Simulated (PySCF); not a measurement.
```xyz
26

C    -1.9074    1.6877   -0.1286
N    -1.1560    0.5116   -0.5230
C    -1.9717   -0.7009   -0.5945
C    -1.8396   -1.3930    0.7792
C    -0.6972   -0.6052    1.4550
N    -0.1224    0.2508    0.4163
C     1.0240   -0.3421   -0.2416
C     2.3299   -0.2401    0.5676
C     3.0167    0.4009   -0.6472
C     1.6487    0.5449   -1.3298
H    -1.1995    2.4949    0.0457
H    -2.5086    1.5444    0.7786
H    -2.5672    1.9657   -0.9497
H    -1.5671   -1.3344   -1.3891
H    -3.0012   -0.4513   -0.8467
H    -1.5880   -2.4466    0.6682
H    -2.7620   -1.3207    1.3535
H     0.0721   -1.2494    1.8781
H    -1.0855    0.0364    2.2513
H     0.8282   -1.3654   -0.5945
H     2.2238    0.4450    1.4054
H     2.7533   -1.1793    0.9185
H     3.6804   -0.2861   -1.1685
H     3.5510    1.3285   -0.4545
H     1.5735    0.1715   -2.3479
H     1.2508    1.5547   -1.2884
```

Geometry: GFN2-xTB.

All numbers below come from PBE0/pcSseg-1, SCF density, gas phase, non-relativistic (PySCF 2.14.0).

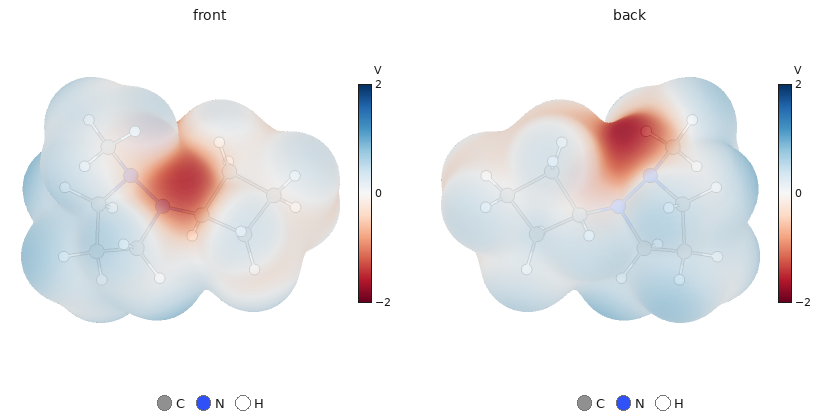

C₈H₁₆N₂ (SMILES CN1CCCN1C1CCC1). The electrostatic potential painted on the density surface at 0.002 e/bohr³, seen from the front and from behind; the colour scale runs from red (negative) to blue (positive).

Which sites attract a positive test charge, and which a negative one?

Answer. A positive charge is drawn to the negative regions and a negative charge to the positive ones. The most negative region (about −1.6 V) lies over N2, the most positive (about +0.7 V) over H15, H17 and H18. N2 is a likely acceptor of a hydrogen bond.

Cost: the PBE0/pcSseg-1 NMR shielding run behind this (26 atoms in its input) needed 1.9 min (wall time) on one thread of Arm Neoverse N1, with a peak memory of 1.2 GiB. The host was shared with other jobs.
